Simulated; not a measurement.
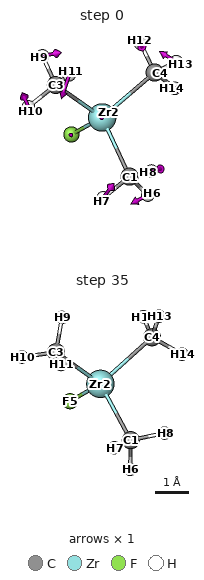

The structure of C₃H₉FZr before (top) and after (bottom) a relaxation, at one scale. The purple arrows give the displacements, at their true length.

The picture is a ball-and-stick view, seen at a tilt.

The start comes from GFN2-xTB.

Method: RKS PBE0-D4/def2-TZVP. (force threshold 0.005 eV/Å; at most 150 steps)

Q: Describe what moved and what it gained.

A: H11 moves most after the best rigid fit: 0.80 Å. Largest moves by element: H 0.80 Å, F 0.11 Å, Zr 0.11 Å, C 0.08 Å. Some distances before and after: C1–Zr2 2.229 → 2.214 Å, Zr2–C4 2.229 → 2.215 Å, C1–H6 1.106 → 1.095 Å, C1–H8 1.103 → 1.098 Å. Among the angles between lasting bonds that change: Zr2–C1–H8 115.4° → 110.1°, Zr2–C4–H13 115.5° → 110.3°, Zr2–C3–H11 115.5° → 110.9°. Among other motions, groups turn about Zr2–C3 by about 45°, C1–Zr2 by about 40°, Zr2–C4 by about 30°. Over 28 accepted moves (35 points after the start) the energy falls by 5.11 kJ/mol. Largest force component: 0.26 eV/Å at the start, 0.0035 eV/Å at the end. The line search rejected the trial steps at points 7, 15, 17, 18, 24, 26, 34 of the run, counted from 0. The forces were under the threshold at step 5 (counted from 0), but the run went on from there. The run took 3 min on 4 threads of Arm Neoverse V1, on a shared host.
